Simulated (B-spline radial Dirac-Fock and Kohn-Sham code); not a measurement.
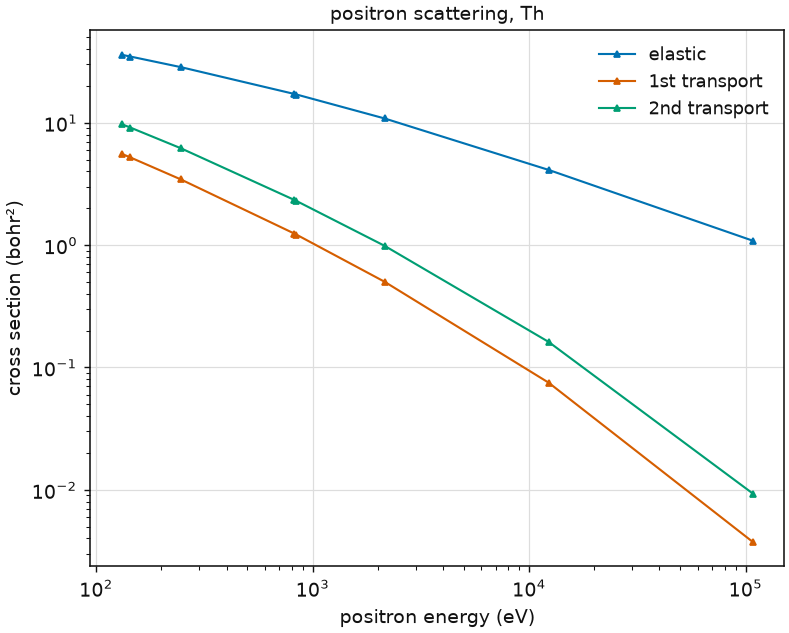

Integrated elastic and transport cross sections for positrons against energy. Species: the thorium atom. The calculation used Dirac partial waves in the static Dirac–Fock field, no polarisation or annihilation (a radial B-spline solver).

What are the elastic and first transport cross sections at 246 eV?

28.5 and 3.44 bohr².

Why does the transport cross section fall faster?

It weights each event by 1 − cos θ, and fast positrons are deflected by small angles: at 108 keV it is 290 times smaller than the elastic one.
